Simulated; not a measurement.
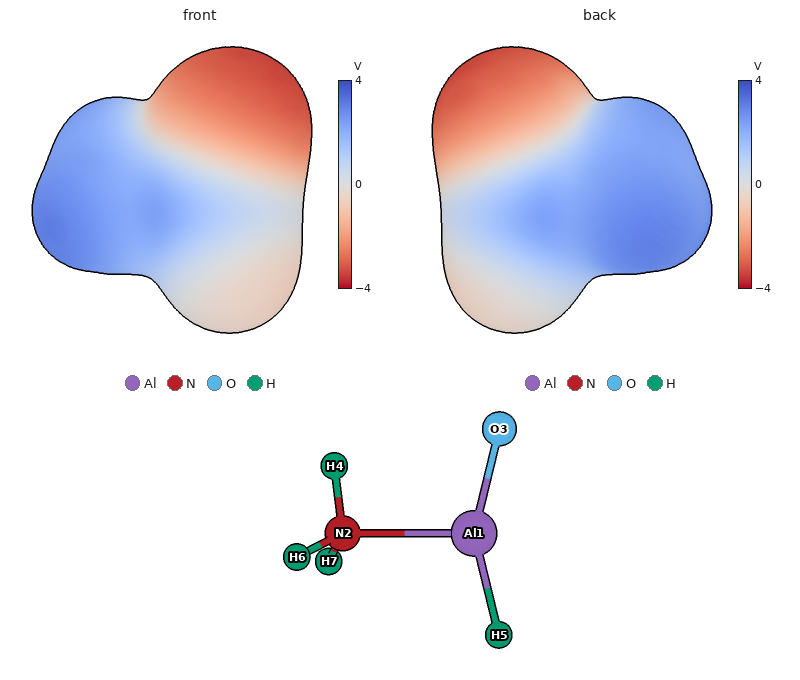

Figure 1: AlH₄NO. The electrostatic potential painted on the density surface at 0.002 e/bohr³, seen from the front and from behind; red is negative and blue positive. The bare structure is drawn below in the same view.

Level of theory: RKS B3LYP-D4/def2-SVP.

```yaml
atoms:
  - { symbol: Al, position_ang: [-1.1093, -0.2198, -0.4674] }
  - { symbol: N, position_ang: [0.7432, 0.2120, 0.3452] }
  - { symbol: O, position_ang: [-0.9073, -1.6864, -1.1261] }
  - { symbol: H, position_ang: [1.2268, -0.6508, 0.0676] }
  - { symbol: H, position_ang: [-2.0014, 1.0430, -0.1334] }
  - { symbol: H, position_ang: [0.7951, 0.2946, 1.3648] }
  - { symbol: H, position_ang: [1.2528, 1.0073, -0.0508] }
```

Question: Describe the electrostatic potential map.

Answer: The most negative region (about −3.4 V) lies over O3, the most positive (about +3.0 V) over H6 and H7. O3 is a likely acceptor of a hydrogen bond.

Timing: the B3LYP-D4/def2-SVP relaxation behind this (7 atoms in its input) needed 81 s of wall time on one thread of Intel Xeon at 2.5 GHz (Skylake/Cascade Lake), with a peak memory of 0.14 GiB. The host was shared with other jobs. The program was a development build.
